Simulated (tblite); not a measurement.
**Molecular dynamics, with input and output: BH₃O₃**

The run: molecular dynamics of BH₃O₃. Method and program: GFN2-xTB Langevin dynamics, gas phase (tblite 0.8.0).

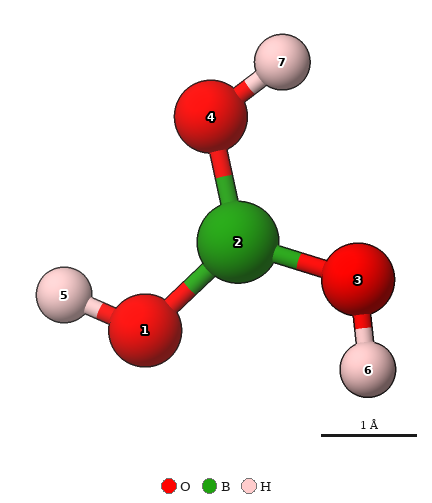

The structure as given in the input (ball-and-stick view, seen at a tilt; atoms are numbered from 1 in the order of the input). Bond lengths as drawn: B–O 1.36 Å and H–O 0.96 Å.

## Input file
```
{"job": {"dt": 1.5, "steps": 8000, "equilibration": 400, "friction": 0.005, "h_mass": 4.0, "temperature": 250, "xc": "GFN2-xTB", "basis": "xTB", "kind": "md"}, "charge": 0, "multiplicity": 1}
O     -0.283896     1.293973     0.125879
B      0.001827     0.002964    -0.190842
O     -1.006173    -0.882458    -0.411053
O      1.295897    -0.402867    -0.287441
H      0.490364     1.838086     0.261382
H     -1.879181    -0.503670    -0.320340
H      1.394496    -1.326410    -0.513904
```

The first line tells a small driver script what to run in tblite; the rest is the geometry in Å.

Launch command:
```bash
OMP_NUM_THREADS=1 python <driver script> task.json out
```

## Output
```
t/fs     T/K   E - E0/eV
     0.0    188.5     0.0000
   525.0    140.3     0.1471
  1050.0    231.2     0.1548
  1575.0    131.2     0.1807
  2100.0    134.9     0.1591
  2625.0    427.7     0.1839
  3150.0    239.2     0.2638
  3675.0    232.8     0.1213
  4200.0    211.0     0.1388
  4725.0    287.5     0.0982
  5250.0    285.9     0.1425
  5775.0    386.2     0.2500
  6300.0    263.2     0.1936
  6825.0    250.0     0.0772
  7350.0    165.8     0.1665
  7875.0    307.1     0.1204
  8400.0    290.5     0.2573
  8925.0    119.7     0.2886
  9450.0    105.3     0.1677
  9975.0    307.2     0.1944
 10500.0    271.9     0.1383
 11025.0    140.4     0.0817
 11550.0    108.7     0.1726
 12075.0    240.9     0.1999
 12600.0    319.8     0.2028
```

## Trajectory as extended XYZ (Å, eV, eV/Å), 25 frames, from step=0 to step=8400
```
7
Properties=species:S:1:pos:R:3:forces:R:3 step=0 time_fs=0.0 energy=-410.63887 temperature=188.5
O    -0.2839    1.2940    0.1259   -0.0020  -0.0020  -0.0010
B     0.0018    0.0030   -0.1908    0.0010   0.0000   0.0000
O    -1.0062   -0.8825   -0.4111    0.0010  -0.0010   0.0000
O     1.2959   -0.4029   -0.2874    0.0010   0.0010   0.0010
H     0.4904    1.8381    0.2614    0.0020   0.0020   0.0010
H    -1.8792   -0.5037   -0.3203   -0.0030   0.0010   0.0010
H     1.3945   -1.3264   -0.5139    0.0010  -0.0010  -0.0010
7
Properties=species:S:1:pos:R:3:forces:R:3 step=350 time_fs=525.0 energy=-410.49176 temperature=140.3
O    -1.5463    1.0872    0.9250    0.3630   0.1290   0.1480
B    -0.9443    0.2206    0.0614    1.4860   0.0020   0.7560
O    -1.5137   -0.3296   -1.0008    0.5110  -0.6330  -0.5220
O     0.3676   -0.0582    0.3579   -0.1260   0.4860   0.6030
H    -0.8733    1.3792    1.5586   -0.5600  -0.0610  -0.1930
H    -2.3936   -0.0531   -1.1123   -1.4180   0.3090  -0.3330
H     0.9387   -0.6489   -0.1154   -0.2570  -0.2320  -0.4590
7
Properties=species:S:1:pos:R:3:forces:R:3 step=700 time_fs=1050.0 energy=-410.48411 temperature=231.2
O    -1.8209    0.4563    0.4395    0.7560   0.2710  -0.1640
B    -1.3231    0.4931   -0.8404   -1.1920  -0.3150   0.0250
O    -2.3077    0.2958   -1.7680   -0.7910  -0.1510  -0.1140
O    -0.0181    0.6770   -1.1203    0.3930   0.3150  -0.6780
H    -1.1511    0.7340    1.0539    0.1240  -0.0650   0.5080
H    -3.1982    0.1573   -1.3587    1.2990   0.2040  -0.5160
H     0.2759    0.7946   -2.0471   -0.5900  -0.2590   0.9390
7
Properties=species:S:1:pos:R:3:forces:R:3 step=1050 time_fs=1575.0 energy=-410.45813 temperature=131.2
O    -0.4461    0.0414    0.5432    0.4670  -0.3290   0.3810
B    -1.3462    0.4089   -0.3858   -0.0470  -0.6200   0.0880
O    -2.3779   -0.4649   -0.5630   -0.4750  -1.4910   0.6730
O    -1.1580    1.5482   -1.1007   -0.8010   0.0830  -0.0810
H     0.3462    0.5618    0.5875    0.2500   0.2960   0.0780
H    -2.3620   -1.3308   -0.0220    0.1970   2.2060  -1.1360
H    -1.9501    1.8283   -1.5749    0.4090  -0.1450  -0.0030
7
Properties=species:S:1:pos:R:3:forces:R:3 step=1400 time_fs=2100.0 energy=-410.47974 temperature=134.9
O    -0.7721   -0.2611    0.5679   -0.6410  -0.7190  -0.4050
B    -1.4565    0.3869   -0.3996   -0.3780   1.1990  -0.1810
O    -2.4417   -0.2295   -1.1475    0.8210   1.3360   0.0920
O    -1.2376    1.7697   -0.5931   -0.4710  -1.2970  -0.2490
H    -0.2370    0.2133    1.1819    0.3630   0.5270   0.1100
H    -2.8072   -1.0302   -0.8252   -0.0130  -0.8500   0.3250
H    -1.8208    2.1354   -1.2717    0.3180  -0.1950   0.3080
7
Properties=species:S:1:pos:R:3:forces:R:3 step=1750 time_fs=2625.0 energy=-410.45502 temperature=427.7
O    -2.0288    0.0008    0.6362   -0.2630  -0.1440  -0.6070
B    -2.4503    1.1757    0.0649    0.9060  -0.2270   0.7140
O    -3.1194    1.2947   -1.0830   -0.6600  -1.0240  -1.7250
O    -2.0593    2.3238    0.6863   -0.2560   1.1270  -0.4460
H    -1.3600    0.0699    1.3155   -0.2060   0.2300   0.0550
H    -3.2752    0.5496   -1.7267    0.2960   1.0000   1.4390
H    -2.2944    3.1464    0.2014    0.1840  -0.9620   0.5710
7
Properties=species:S:1:pos:R:3:forces:R:3 step=2100 time_fs=3150.0 energy=-410.37510 temperature=239.2
O    -3.5409    0.3810    1.3505    0.3820  -0.9930   2.0920
B    -2.4766    0.5777    0.5352   -0.4630   1.1950  -0.4200
O    -2.8196    0.6884   -0.7806   -0.0030  -0.5200  -0.3150
O    -1.2737    0.9472    1.0151    1.1690   0.6360  -0.1290
H    -3.3359    0.2314    2.3156   -0.3010   0.3790  -1.5500
H    -3.7050    0.3263   -0.9124    0.3110   0.3210  -0.0960
H    -0.6301    1.4758    0.4826   -1.0940  -1.0190   0.4180
7
Properties=species:S:1:pos:R:3:forces:R:3 step=2450 time_fs=3675.0 energy=-410.51761 temperature=232.8
O    -3.0174    0.8756    1.5079   -0.6500  -0.4550  -0.0950
B    -2.0090    0.6139    0.6613   -0.0700  -0.7870  -0.4600
O    -2.1658   -0.4066   -0.2679    0.2420   0.5240   0.4340
O    -0.8514    1.3225    0.7244    0.2690  -0.0760  -1.4250
H    -2.9632    1.6914    1.9760    0.1850   0.4830   0.4810
H    -2.9787   -0.9097   -0.1958    0.0940   0.2110   0.0760
H    -0.3759    1.1952   -0.1220   -0.0700   0.1010   0.9880
7
Properties=species:S:1:pos:R:3:forces:R:3 step=2800 time_fs=4200.0 energy=-410.50012 temperature=211.0
O    -2.6017    1.5169    2.1577    0.2340  -0.0160  -0.7390
B    -1.8878    0.8477    1.1981   -0.9500  -1.7070   0.5790
O    -2.4799   -0.2895    0.6622    0.2980   0.5250  -0.3440
O    -0.5757    1.0788    1.0092    0.2510   0.4890  -0.2000
H    -2.0845    2.2409    2.4806    0.1220   0.4540   0.3980
H    -3.4158   -0.4568    0.8090    0.3750   0.3200   0.1920
H    -0.0836    0.5655    0.3665   -0.3300  -0.0640   0.1140
7
Properties=species:S:1:pos:R:3:forces:R:3 step=3150 time_fs=4725.0 energy=-410.54065 temperature=287.5
O    -2.3760    1.6493    2.9058    0.8760   0.1160   1.3090
B    -1.6959    1.6030    1.7441   -0.3720  -0.2810  -0.9350
O    -2.3929    1.3930    0.5921   -0.8270   0.0060   0.0060
O    -0.3609    1.7024    1.6407    0.4340   0.2510   1.4500
H    -1.7789    1.7592    3.6782   -0.7420  -0.1010  -0.7520
H    -3.3412    1.2796    0.7533    0.4790   0.0740  -0.1830
H     0.0172    1.8831    0.8028    0.1510  -0.0640  -0.8940
7
Properties=species:S:1:pos:R:3:forces:R:3 step=3500 time_fs=5250.0 energy=-410.49640 temperature=285.9
O    -4.4106    1.8680    2.4190   -0.4790  -0.4300  -0.0230
B    -3.1416    2.3227    2.2718   -1.1240   1.0640  -0.6910
O    -2.9960    3.4767    1.5075    1.5660  -1.0340   1.0210
O    -2.1742    1.6668    2.9059    2.0940   0.4620   0.0990
H    -4.5131    1.0622    2.9358    0.1200   0.2730  -0.1150
H    -3.7042    3.7043    0.9447   -1.0160   0.1760  -0.3980
H    -1.2687    2.0516    2.8154   -1.1600  -0.5120   0.1080
7
Properties=species:S:1:pos:R:3:forces:R:3 step=3850 time_fs=5775.0 energy=-410.38887 temperature=386.2
O    -4.7545    3.1887    1.8146    0.6320  -1.8040   0.7210
B    -4.1085    2.3961    2.8337   -0.8360  -0.5340  -1.2800
O    -3.4236    2.9593    3.8556   -0.2300  -2.1820  -0.3710
O    -4.2016    0.9940    2.7436   -0.1710   1.5450  -0.3020
H    -5.1414    2.6483    1.0852    0.5280   0.5900   1.0980
H    -3.4670    3.8717    3.9389   -0.0770   2.0900   0.0380
H    -3.8570    0.4634    3.4582    0.1540   0.2950   0.0970
7
Properties=species:S:1:pos:R:3:forces:R:3 step=4200 time_fs=6300.0 energy=-410.44527 temperature=263.2
O    -4.3112    3.6723    2.9957    0.6570  -0.9360   0.5250
B    -4.0474    2.5096    2.3721    0.8060  -1.0710  -0.2540
O    -3.3081    1.6125    3.1451    0.1960   0.9790   0.4240
O    -4.3409    2.1643    1.0508   -0.2410   1.1240   1.4560
H    -4.8509    4.2997    2.5884   -0.9950   1.1770  -0.9410
H    -2.9606    2.0515    3.9636   -0.6440  -0.7120  -1.1080
H    -4.0388    1.2984    0.8320    0.2210  -0.5610  -0.1020
7
Properties=species:S:1:pos:R:3:forces:R:3 step=4550 time_fs=6825.0 energy=-410.56172 temperature=250.0
O    -4.7509    2.6617    4.0055    0.5820  -0.1220   0.6350
B    -3.7934    2.3914    3.0857   -0.1580   0.8070  -1.0500
O    -2.4598    2.5415    3.3312   -0.3560  -0.2230   0.3890
O    -4.2111    2.2258    1.7854    0.2060  -0.4550   0.1780
H    -5.6490    2.6354    3.7047   -0.2690  -0.0700  -0.2620
H    -2.2851    2.8002    4.2375    0.0740  -0.0750  -0.0830
H    -3.5228    2.0164    1.1493   -0.0790   0.1380   0.1940
7
Properties=species:S:1:pos:R:3:forces:R:3 step=4900 time_fs=7350.0 energy=-410.47233 temperature=165.8
O    -5.0221    1.7363    3.7338   -2.0990  -0.5460   0.2920
B    -4.5058    2.2039    2.5961    1.4880   1.1060  -0.3900
O    -3.1597    2.5409    2.6437   -0.6110  -0.3640  -0.5420
O    -5.1834    2.5259    1.4716   -0.2920  -0.5350  -0.6690
H    -6.0000    1.5795    3.7067    1.3340   0.1760   0.0880
H    -2.7987    2.2718    3.4739    0.4230  -0.0450   0.5240
H    -4.6536    2.5934    0.6621   -0.2430   0.2080   0.6970
7
Properties=species:S:1:pos:R:3:forces:R:3 step=5250 time_fs=7875.0 energy=-410.51850 temperature=307.1
O    -5.1746    1.7256    4.4361   -0.8330   0.2120   0.5650
B    -4.1369    2.3746    3.9142    1.1000   0.6560  -1.2830
O    -3.0025    1.6688    3.5691   -0.4780   0.3990   0.4240
O    -4.2097    3.7210    3.5771    0.7230  -0.6470   0.5660
H    -5.8553    2.3669    4.6585   -0.1770  -0.3640  -0.0010
H    -3.1091    0.7677    3.8614    0.2000  -0.2670  -0.0870
H    -3.3139    4.0445    3.4094   -0.5350   0.0100  -0.1840
7
Properties=species:S:1:pos:R:3:forces:R:3 step=5600 time_fs=8400.0 energy=-410.38158 temperature=290.5
O    -3.6947    1.8456    2.5117    1.8410  -2.2350   2.5220
B    -3.9666    2.0998    3.8300    0.1050   0.1790  -0.5630
O    -3.3597    1.3798    4.8330   -1.0540   1.1700  -0.2980
O    -4.8093    3.1312    4.1163    0.3630  -0.5020   1.4230
H    -4.1643    2.3610    1.9473   -1.7770   2.0120  -2.2520
H    -2.7912    0.7913    4.3940    1.0710  -1.2100  -0.2760
H    -4.7751    3.1292    5.0898   -0.5500   0.5840  -0.5560
7
Properties=species:S:1:pos:R:3:forces:R:3 step=5950 time_fs=8925.0 energy=-410.35029 temperature=119.7
O    -2.9094    2.2778    3.6580    1.4410   0.0300  -2.0220
B    -3.9284    2.5419    4.4509   -1.5600   0.0480   0.0080
O    -3.8173    2.2740    5.7888    0.2380  -0.1860  -0.2690
O    -5.1559    2.9132    3.8740    1.9240   0.0030  -0.0360
H    -2.9924    2.4135    2.6801   -0.0760  -0.0920   1.4560
H    -2.9727    1.8499    5.9995   -0.4220   0.3580  -0.0480
H    -5.7959    2.5484    4.4345   -1.5450  -0.1600   0.9100
7
Properties=species:S:1:pos:R:3:forces:R:3 step=6300 time_fs=9450.0 energy=-410.47117 temperature=105.3
O    -2.9659    2.5902    4.0697    0.4570  -0.3480   1.1040
B    -3.8214    2.4457    5.1415   -1.0480   0.4030  -1.6230
O    -3.4455    2.1028    6.3772   -1.4220   0.2920   0.1090
O    -5.1438    2.6607    4.7883   -0.7680   0.0470   1.9020
H    -3.4112    2.8313    3.2720   -0.2860   0.1230  -0.4020
H    -2.5599    1.8459    6.4030    1.7890  -0.4150   0.2670
H    -5.8045    2.6620    5.5453    1.2780  -0.1030  -1.3560
7
Properties=species:S:1:pos:R:3:forces:R:3 step=6650 time_fs=9975.0 energy=-410.44447 temperature=307.2
O    -2.4870    1.9980    3.6244    0.4410   0.1480  -0.1130
B    -3.6079    2.3394    4.2841   -1.3950   1.1360  -1.0720
O    -4.0174    1.7250    5.3987    0.9130  -1.6180   0.8490
O    -4.4854    3.3116    3.7339    0.5400  -0.0490   1.4180
H    -2.2263    2.6072    2.9287   -0.1860  -0.2460   0.0520
H    -3.4552    0.9394    5.6391   -0.8350   1.2490  -0.2480
H    -5.0828    3.6841    4.4203    0.5230  -0.6190  -0.8860
7
Properties=species:S:1:pos:R:3:forces:R:3 step=7000 time_fs=10500.0 energy=-410.50056 temperature=271.9
O    -2.7164    1.7322    4.0169   -0.1050  -1.0520  -0.8280
B    -3.9749    2.1772    3.6785    0.5260   0.4770   1.1330
O    -4.5304    3.1333    4.5270    0.0670  -0.6140  -0.3340
O    -4.5574    1.6384    2.5869   -0.1980   0.3370  -0.1490
H    -2.4244    0.9883    3.4363   -0.2770   1.0070   0.7200
H    -4.0896    3.2417    5.3851   -0.0770  -0.1120  -0.8020
H    -5.3602    2.0366    2.2460    0.0640  -0.0440   0.2590
7
Properties=species:S:1:pos:R:3:forces:R:3 step=7350 time_fs=11025.0 energy=-410.55716 temperature=140.4
O    -2.8324    2.2243    4.3446   -0.6940   0.2090   0.6020
B    -3.9877    2.3585    3.6484   -0.3850   0.6370   0.1900
O    -5.1191    2.8836    4.2183    0.0310  -0.4390  -1.2670
O    -4.0007    2.0642    2.3167    0.3180  -0.2020   0.3670
H    -2.1683    1.7889    3.8460    0.7560  -0.3460  -0.4670
H    -5.1585    3.2265    5.0910    0.3860   0.0750   0.7540
H    -4.8249    2.2417    1.8866   -0.4110   0.0660  -0.1790
7
Properties=species:S:1:pos:R:3:forces:R:3 step=7700 time_fs=11550.0 energy=-410.46625 temperature=108.7
O    -2.8257    2.2533    4.0402    1.3360  -0.0760   0.5000
B    -3.6563    2.1419    2.9783    1.1800   0.1050  -0.2240
O    -4.7691    2.8733    3.0346   -1.1880  -0.3570  -1.2280
O    -3.2488    1.4691    1.8625    0.0490  -0.0220   0.4810
H    -1.8712    2.0560    3.9532   -1.1020  -0.1230  -0.0940
H    -5.0283    3.2371    3.8582    0.0080   0.3720   0.8260
H    -3.8973    1.3610    1.1800   -0.2840   0.1010  -0.2610
7
Properties=species:S:1:pos:R:3:forces:R:3 step=8050 time_fs=12075.0 energy=-410.43896 temperature=240.9
O    -2.8370    3.6360    2.2314    0.1360  -0.4570  -0.5610
B    -4.0688    3.1220    2.5874    2.0290  -1.1960   1.1930
O    -5.2341    3.7435    2.5985   -0.7470   0.7800  -0.2690
O    -3.9866    1.9006    3.2404   -1.1130  -0.0340   0.1170
H    -2.0876    2.9941    2.2364   -1.1590   0.7540   0.1850
H    -5.2495    4.6483    2.2911    0.0120   0.0050  -0.1020
H    -4.8255    1.6581    3.6868    0.8410   0.1480  -0.5620
7
Properties=species:S:1:pos:R:3:forces:R:3 step=8400 time_fs=12600.0 energy=-410.43603 temperature=319.8
O    -2.4595    4.1852    2.9021    1.6920   0.4990   0.7060
B    -3.5146    3.4943    2.5431   -2.2220  -1.3410  -0.5890
O    -4.4139    4.1383    1.6468    0.9600  -0.8540   1.0660
O    -3.7684    2.1899    3.0535    1.1290   2.1230  -0.4440
H    -1.7797    3.7914    3.4728   -0.6130   0.1200  -0.3380
H    -4.0973    5.0259    1.4616   -0.0940  -0.1930  -0.0130
H    -4.5407    1.7939    2.7042   -0.8530  -0.3540  -0.3880
```

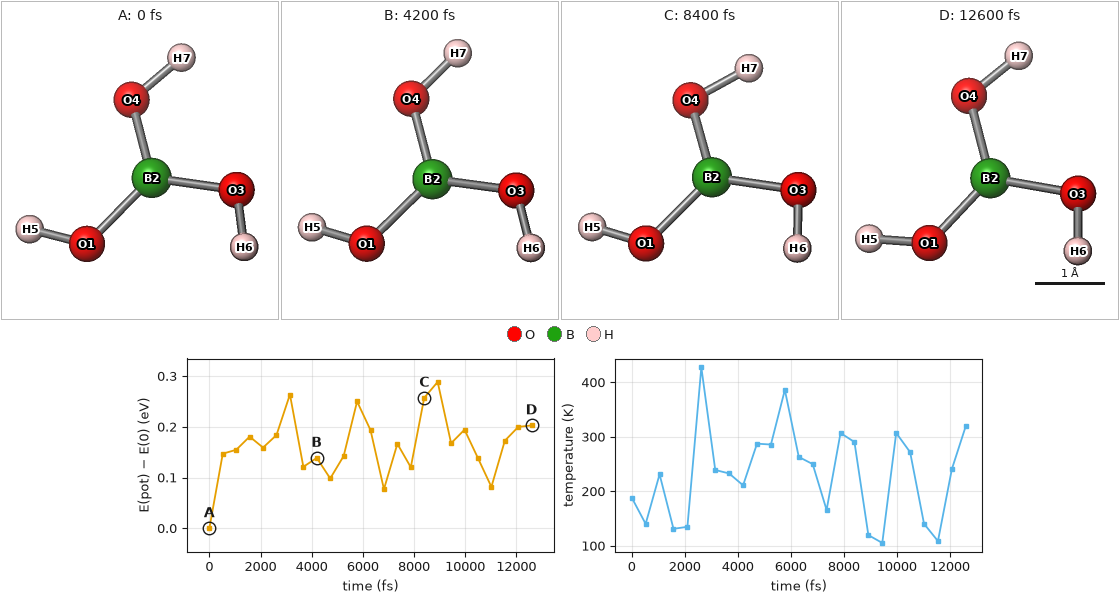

Frames of the molecular dynamics (ball-and-stick, seen at a tilt) above the curves, on which the letters mark them. The trajectory kept here has 25 frames over 12600 fs. The temperature starts at 188 K, ranges from 105 to 428 K and averages 222 K over the second half. The potential energy ends 0.203 eV above its first value. After an unweighted best fit of the last frame on the first, the root-mean-square displacement is 0.08 Å.

## Summary

- outcome: finished
- mean temperature over the second half: 222 K
- trajectory: 25 frames kept, 12600 fs
- hardware: 1 CPU thread, shared host
- wall time: 26 s
- peak memory: 0.37 GiB

Hardware: one thread of Intel Xeon at 2.8 GHz. The machine was shared with other jobs.
